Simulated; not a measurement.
# 4-layer Ga2S2 (AB) in a perpendicular field, part 2 of 3

Aim: how the 4-layer Ga2S2 (AB) screens a field along its normal, and what the field does to its bands. A positive field points along +c.

Plane-wave DFT, PBE-D3(BJ), built-in PAW (set soft_1); PAW set soft_1.

So far. Step 2 (Relaxing the slab): The lattice constant a goes from 3.588 to 3.592 Å.

**3. Atoms held, field 0**

A sawtooth potential applies the field, turning back in the middle of the vacuum. With the dipole correction the typed value is the field outside the slab. The induced dipole is small, so the SCF threshold is tight.

The cell differs from the one that the last finished run ended in (c 84.555 → 45.709 Å).

The input, input.yaml:

```yaml
crystal:
  lattice:
    - [3.5921574336, 0.0, 0.0]
    - [-1.7960787168, 3.1108995919, 0.0]
    - [0.0, 0.0, 45.7092115917]
  atoms:
    - { symbol: S, position: [0.3333333333, 0.6666666667, 0.1968968548] }
    - { symbol: Ga, position: [0.0, 0.0, 0.2207928343] }
    - { symbol: Ga, position: [0.0, 0.0, 0.2743780253] }
    - { symbol: S, position: [0.3333333333, 0.6666666667, 0.2981698166] }
    - { symbol: S, position: [0.6666666667, 0.3333333333, 0.3653808469] }
    - { symbol: Ga, position: [0.3333333333, 0.6666666667, 0.3891722357] }
    - { symbol: Ga, position: [0.3333333333, 0.6666666667, 0.4427186384] }
    - { symbol: S, position: [0.6666666667, 0.3333333333, 0.4665078203] }
    - { symbol: S, position: [0.3333333333, 0.6666666667, 0.5335123812] }
    - { symbol: Ga, position: [0.0, 0.0, 0.5572890499] }
    - { symbol: Ga, position: [0.0, 0.0, 0.6108410536] }
    - { symbol: S, position: [0.3333333333, 0.6666666667, 0.6346202625] }
    - { symbol: S, position: [0.6666666667, 0.3333333333, 0.7018207301] }
    - { symbol: Ga, position: [0.3333333333, 0.6666666667, 0.7256249061] }
    - { symbol: Ga, position: [0.3333333333, 0.6666666667, 0.7792075543] }
    - { symbol: S, position: [0.6666666667, 0.3333333333, 0.8031031452] }
kpoints:
  mp_grid: { grid: [18, 18, 1] }
  band_path:
    path: [[0, 0, 0], [0.5, 0, 0], [0.33333333, 0.33333333, 0], [0, 0, 0]]
    npoints: 16
hamiltonian:
  xc: pbe
  dispersion: d3bj
  pseudopotentials: { kind: paw, paw: { folder: soft_1 } }
scf:
  occupations: { method: fermi_dirac, width: 0.02585 }
  convergence: { dr2_threshold: 1.0e-10 }
efield:
  axis: 3
  dipole_correction: true
  ramp_position: 0.97
  ramp_width: 0.06
  amplitude: 0
output:
  dos: { projected: true, e_range: [-6, 5] }
  write_potential: true
  write_density: true
  volumetric_format: npy
  elf: true
```

Command:

```
dft run input.yaml --threads 4 --pin off --max-ram 12288MiB --backend cpu --events-out ev --progress --plain --runs-dir out
```

Numbers of over 12 decimals in the logs are rounded to 6 here.

The log of the run:

```text
[...]
Crystal: 16 atoms, lattice volume = 510.793 Å³
Basis set: ecut = 420 eV, 9825 PW (Γ)
Bands: 92, of which v1, the nominal top of the filled ones, is band 76 counted from 1 (75 counted from 0)
Symmetry: 6 space group operations
[...]
k-points: 37 of 324 (time reversal used)
[...]
SCF iter   1: F=—  HF=-37496.871834 eV  |F-HF|=—  |Δ(HF+E_count)|=         —  Δρ=3.61e-2  dr2=7.57e0  ethr=3.10e-3  p=-0.000 e·Å  D=-1.85e-9 V/Å  ΔV_dip=0.00 eV  dr2_dipole=5.50e-9  V_vac-E_F(+/−)=5.62/5.62 eV  ⟨swp⟩=9.1  Hψ=17076  notcnv=0  defer=2
efield: sawtooth ramp at fractional position 0.9700 (set: `efield.ramp_position`, or a place that a band, a saddle search or an elastic batch's reference lends), width 0.0600; the density the first Hamiltonian is built on has a dipole p = -0.000 e·Å; the dipole correction subtracts the counter field D = -1.85e-9 V/Å, which shifts the + side's vacuum level by +0.00 eV against the − side's; the planar-averaged density in the ramp window peaks in size at 6.1e-6 e/Å³
[...]
SCF iter   2: F=—  HF=-37495.237610 eV  |F-HF|=—  |Δ(HF+E_count)|=    1.63e0  Δρ=1.95e-2  dr2=1.29e0  ethr=3.10e-3  p=-0.000 e·Å  D=-4.14e-5 V/Å  ΔV_dip=0.00 eV  dr2_dipole=2.23e-6  V_vac-E_F(+/−)=5.40/5.40 eV  ⟨swp⟩=3.9  Hψ=7134  notcnv=0  defer=312
[...]
SCF iter  15: F=-37495.154546 eV  HF=-37495.154546 eV  |F-HF|=1.82e-10  |Δ(HF+E_count)|=  2.11e-10  Δρ=8.69e-8  dr2=8.79e-11  ethr=1.00e-12  p=0.001 e·Å  D=3.11e-4 V/Å  ΔV_dip=-0.01 eV  dr2_dipole=3.72e-11  V_vac-E_F(+/−)=4.80/4.82 eV  ⟨swp⟩=13.2  Hψ=13274  notcnv=0
SCF 1 converged in 15 iterations: F = -37495.154546 eV  dr2 = 8.79e-11
[...]
NSCF: frozen V_eff on 49 k-points
efield: sawtooth ramp at fractional position 0.9700 (kept from the solve that this one continues, or follows in the run), width 0.0600; the density the first Hamiltonian is built on has a dipole p = 0.001 e·Å; the dipole correction subtracts the counter field D = 3.11e-4 V/Å, which shifts the + side's vacuum level by -0.01 eV against the − side's; the planar-averaged density in the ramp window peaks in size at 6.3e-6 e/Å³
[...]
SCF converged after 15 iterations
Free energy (F): -37495.154546 eV
[...]
Internal energy: -37495.154546 eV  (E = F + TS)
E sigma→0 (E₀):  -37495.154546 eV
Fermi energy:    3.227967 eV
Dipole field:    D = 0.000306 V/Å  (p = 0.000864 e·Å, saw-weighted, corrected)
Work function:   Φ+ = 4.8030 eV   Φ− = 4.8170 eV
Levels:          The Fermi level and band energies are counted from a zero that moves with the ramp; work functions are not
[...]
--- Band table (eV; the first three rows and the last of 37) ---
  k-point 0: bands = [... 72 lower, 1.1565, 1.5116, 1.9496, 2.3405, 4.1801, 4.3702, 4.5982, 4.7627, ... 12 higher]
  k-point 1: bands = [... 72 lower, 1.2943, 1.5953, 1.9893, 2.3406, 4.4004, 4.5633, 4.7667, 4.9193, ... 12 higher]
  k-point 2: bands = [... 72 lower, 1.4024, 1.6782, 2.0196, 2.3049, 4.8575, 4.9677, 5.1149, 5.2366, ... 12 higher]
  k-point 36: bands = [... 72 lower, 0.3946, 0.4117, 0.4785, 0.5830, 4.4224, 4.4799, 4.5159, 4.5390, ... 12 higher]
```

It took 2.4 min on 4 threads of Intel Xeon Platinum 8488C (Sapphire Rapids), shared host; peak memory 2.6 GiB.

Reading the cycles: dr2 is the Hartree energy of the density residual (eV), the measure of convergence; HF is the Harris–Foulkes estimate of the energy, which meets the free energy F at convergence.

This step gave:

```
gap on the k-mesh                  : 1.764 eV
dipole along the normal            : 8.64e-4 e·Å
gap along the path                 : 1.762 eV
smallest direct gap along the path : 1.840 eV
ionisation energy, upper face      : 5.689 eV
electron affinity, upper face      : 3.927 eV
gap, the smaller of path and mesh  : 1.762 eV
```

The electron's electrostatic potential energy less the Fermi level oscillates, so the rows of the table below give means over windows of 3.86 Å about each position, cut where the curve ends. Its maxima inside the range that stand out by 2 % of the span (Å: eV): 11.3: 0.0500, 15.1: 0.305, 19.0: 0.0251, 22.9: 0.264, 26.7: 0.0385, 30.6: 0.304, 34.4: 0.0365. Its minima: 9.7: -3.47, 13.0: -3.52, 17.3: -3.52, 20.7: -3.53, 25.0: -3.52, 28.4: -3.51, 32.7: -3.53, 36.0: -3.48.

Running mean over a fixed 2.7 Å (it still follows the layers) of the planar mean; the ramp of the sawtooth is left out. Table of electron's electrostatic potential energy less the Fermi level by z; means over each step:

```
z (Å)  electron's electrostatic potential energy less the Fermi level (eV)
 5.64                                                                 4.52
 9.50                                                                -1.57
13.36                                                                -1.74
17.22                                                                -1.78
21.08                                                                -1.76
24.94                                                                -1.77
28.80                                                                -1.74
32.66                                                                -1.78
36.52                                                                -1.35
40.38                                                                 4.67
```

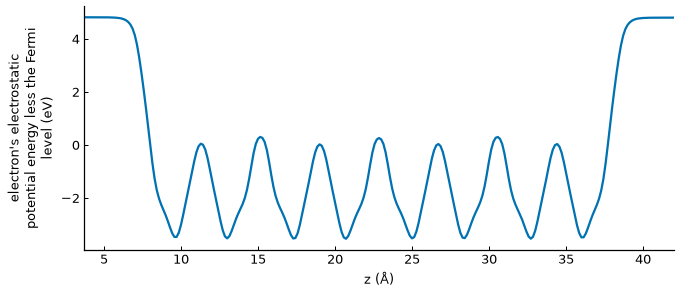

Electron's electrostatic potential energy less the Fermi level, plotted against z.

The density of states has structure finer than the step of the table below, so its rows give means over 0.5 eV, whole bins alone (the curve runs from -6 to 2.85 eV). Peaks (eV: height): -4.95: 19.4, -4.62: 14.9, -3.85: 19.7, -3.44: 18.1, -3.22: 22.7, -3.08: 24.0, 2.33: 18.7.

Table of density of states by energy, zero at the Fermi level of the run, which the smearing sets inside the gap; means over each step:

```csv
energy (eV),density of states (states/eV a cell)
-5.5,2.82
-5.0,10.8
-4.5,9.13
-4.0,12.6
-3.5,15.5
-3.0,13.3
-2.5,10.5
-2.0,4.85
-1.5,3.91
-1.0,0.989
-0.5,0
0.0,0
0.5,0
1.0,2.03
1.5,10.0
2.0,11.1
2.5,8.54
```

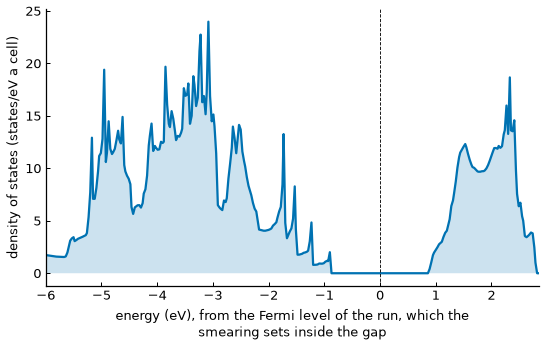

Density of states, plotted against energy.

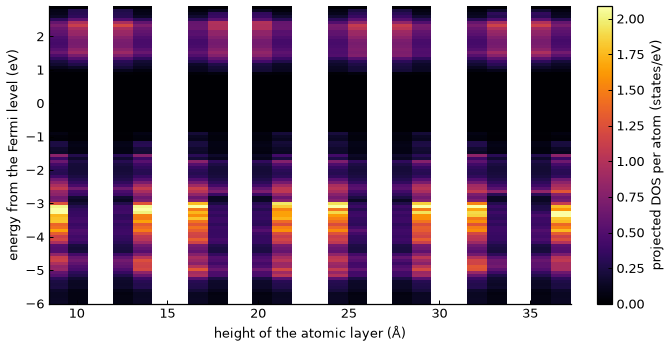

Projected DOS per atom over height of the atomic layer and energy from the Fermi level. Layers: S Ga Ga S S Ga Ga S S Ga Ga S S Ga Ga S from below.

The electronic bands at the labelled points (eV, zero at the Fermi level of the run, which the smearing sets inside the gap):

```csv
point,band 73,band 74,band 75,band 76,band 77,band 78,band 79,band 80
Γ,-2.07,-1.72,-1.28,-0.89,0.95,1.14,1.37,1.53
M,-2.75,-2.68,-2.58,-2.53,0.88,0.91,1.02,1.12
K,-2.83,-2.82,-2.75,-2.64,1.19,1.25,1.29,1.31
Γ,-2.07,-1.72,-1.28,-0.89,0.95,1.14,1.37,1.53
```

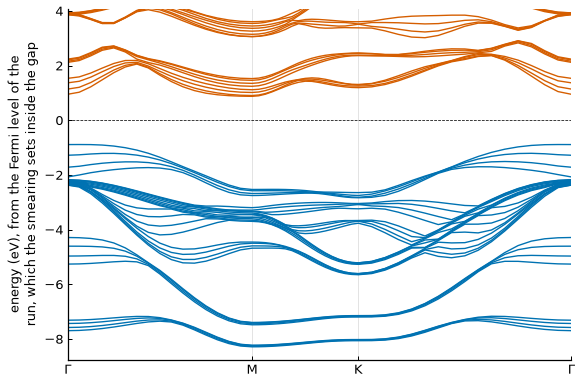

Electronic bands along the path; lines of filled and empty bands in two colours.

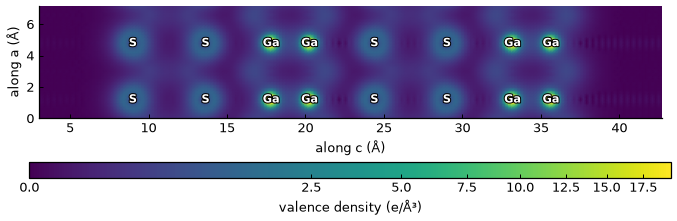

Valence density in the ca plane at fractional y = 0.667, with atoms of S and Ga within 0.2 Å of it. It is the smooth field of the valence electrons, not physical close to the nuclei. The colour scale is stretched toward low values. The far vacuum is left out of the map.

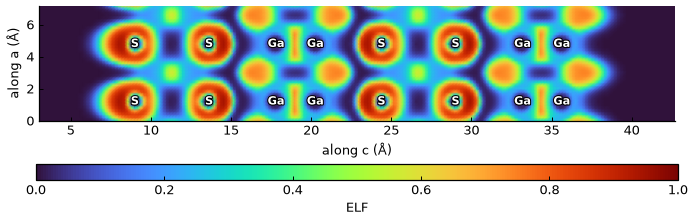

ELF in the ca plane at fractional y = 0.667, with atoms of S and Ga within 0.2 Å of it. It is the smooth field of the valence electrons, not physical close to the nuclei. The far vacuum is left out of the map.

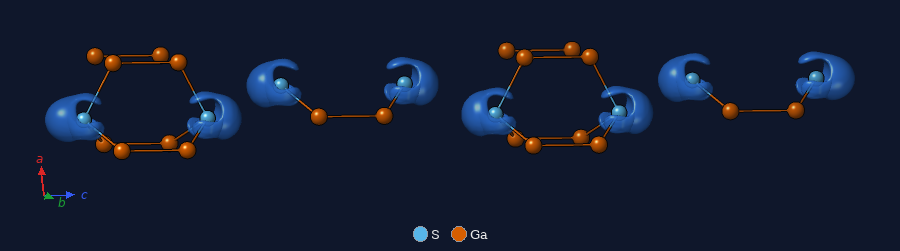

Surface of ELF = 0.85.

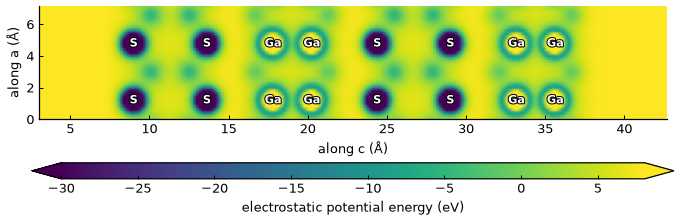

Electrostatic potential energy in the ca plane at fractional y = 0.667, with atoms of S and Ga within 0.2 Å of it. With pseudopotentials it is smooth inside the atoms' cores, unlike the true potential. The far vacuum is left out of the map.

The gap is 1.76 eV, with the valence edge 5.69 eV and the conduction edge 3.93 eV under the upper vacuum level.

**4. Atoms held, field 0.1 V/Å**

input.yaml: that of step 3 with these lines changed.

```diff
@@ -39,5 +39,4 @@
   ramp_width: 0.06
-  amplitude: 0
+  amplitude: 0.1
 output:
-  dos: { projected: true, e_range: [-6, 5] }
   write_potential: true
@@ -45,2 +44 @@
   volumetric_format: npy
-  elf: true
```

The log of the run:

```text
[...]
Crystal: 16 atoms, lattice volume = 510.793 Å³
Basis set: ecut = 420 eV, 9825 PW (Γ)
Bands: 92, of which v1, the nominal top of the filled ones, is band 76 counted from 1 (75 counted from 0)
Symmetry: 6 space group operations
[...]
k-points: 37 of 324 (time reversal used)
[...]
k-point 0: bands = [... 72 lower, 1.2446, 1.5159, 1.9526, 2.3738, 4.1024, 4.3768, 4.6055, 4.8247, ... 12 higher]
  k-point 1: bands = [... 72 lower, 1.2501, 1.6043, 1.9917, 2.3769, 4.3144, 4.5700, 4.7772, 4.9862, ... 12 higher]
  k-point 2: bands = [... 72 lower, 1.3503, 1.6880, 2.0196, 2.3484, 4.7515, 4.9682, 5.1356, 5.3189, ... 12 higher]
  k-point 36: bands = [... 72 lower, 0.3924, 0.4628, 0.4920, 0.6938, 4.3202, 4.3609, 4.5964, 4.6745, ... 12 higher]
[key lines of the parts left out:]
SCF converged after 15 iterations
Free energy (F): -37495.162439 eV
Fermi energy:    3.200620 eV
Dipole field:    D = 0.055617 V/Å  (p = 0.156997 e·Å, saw-weighted, corrected)
```

Run time: 2.3 min. Hardware: 4 threads; peak memory 2.5 GiB; 8.8 min of CPU time.

The dipole is 0.157 e·Å, and the gap 1.629 eV.

**5. Single point, field -0.1 V/Å**

input.yaml: that of step 4 with these lines changed.

```diff
@@ -39,3 +39,3 @@
   ramp_width: 0.06
-  amplitude: 0.1
+  amplitude: -0.1
 output:
```

The log of the run:

```text
[...]
Crystal: 16 atoms, lattice volume = 510.793 Å³
Basis set: ecut = 420 eV, 9825 PW (Γ)
Bands: 92, of which v1, the nominal top of the filled ones, is band 76 counted from 1 (75 counted from 0)
Symmetry: 6 space group operations
[...]
k-points: 37 of 324 (time reversal used)
[...]
k-point 0: bands = [... 72 lower, 1.2587, 1.5162, 1.9520, 2.3760, 4.0982, 4.3810, 4.6010, 4.8290, ... 12 higher]
  k-point 1: bands = [... 72 lower, 1.2477, 1.6023, 1.9938, 2.3786, 4.3099, 4.5730, 4.7742, 4.9906, ... 12 higher]
  k-point 2: bands = [... 72 lower, 1.3478, 1.6830, 2.0258, 2.3491, 4.7461, 4.9690, 5.1354, 5.3236, ... 12 higher]
  k-point 36: bands = [... 72 lower, 0.3261, 0.3472, 0.6176, 0.6514, 4.2651, 4.4588, 4.5005, 4.7327, ... 12 higher]
[key lines of the parts left out:]
SCF converged after 15 iterations
Free energy (F): -37495.162264 eV
Fermi energy:    3.199874 eV
Dipole field:    D = -0.054995 V/Å  (p = -0.155240 e·Å, saw-weighted, corrected)
```

Wall time 2.2 min (4 threads); peak memory 2.5 GiB; 8.4 min of CPU time.

The dipole is -0.155 e·Å, and the gap 1.625 eV.

**6. Atoms held, field 0.2 V/Å**

input.yaml: that of step 5 with these lines changed.

```diff
@@ -39,3 +39,3 @@
   ramp_width: 0.06
-  amplitude: -0.1
+  amplitude: 0.2
 output:
```

The log of the run:

```text
[...]
Crystal: 16 atoms, lattice volume = 510.793 Å³
Basis set: ecut = 420 eV, 9825 PW (Γ)
Bands: 92, of which v1, the nominal top of the filled ones, is band 76 counted from 1 (75 counted from 0)
Symmetry: 6 space group operations
[...]
k-points: 37 of 324 (time reversal used)
[...]
k-point 0: bands = [... 72 lower, 1.4627, 1.5128, 1.9682, 2.4644, 3.9439, 4.3501, 4.6448, 4.9650, ... 12 higher]
  k-point 1: bands = [... 72 lower, 1.4164, 1.6053, 2.0116, 2.4733, 4.1479, 4.5364, 4.8239, 5.1336, ... 12 higher]
  k-point 2: bands = [... 72 lower, 1.2889, 1.6803, 2.0440, 2.4570, 4.5700, 4.9167, 5.1961, 5.4840, ... 12 higher]
  k-point 36: bands = [... 72 lower, 0.4545, 0.5301, 0.6023, 0.8821, 4.1141, 4.2904, 4.6629, 4.8739, ... 12 higher]
[key lines of the parts left out:]
SCF converged after 15 iterations
Free energy (F): -37495.185948 eV
Fermi energy:    3.165417 eV
Dipole field:    D = 0.110952 V/Å  (p = 0.313198 e·Å, saw-weighted, corrected)
```

Elapsed: 2 min, on 4 threads; peak memory 2.5 GiB; 7.9 min of CPU time.

The dipole is 0.313 e·Å, and the gap 1.358 eV.

(Part 2 of 3 ends here.)

[Logs are printed without paths, hosts, clocks, repeated set-up lines and the standing remarks that a program may print on its own settings, such as how far it seeks lower states.]

[Hosts, paths, dates, database ids (printed as entryN), source tags and the programs' standing remarks are cut or masked in the printed files.]

[Maps of the electrostatic potential energy from the program leave out the sawtooth potential of an applied field or a dipole correction, so their vacuum need not be flat; planar profiles and work functions include it.]
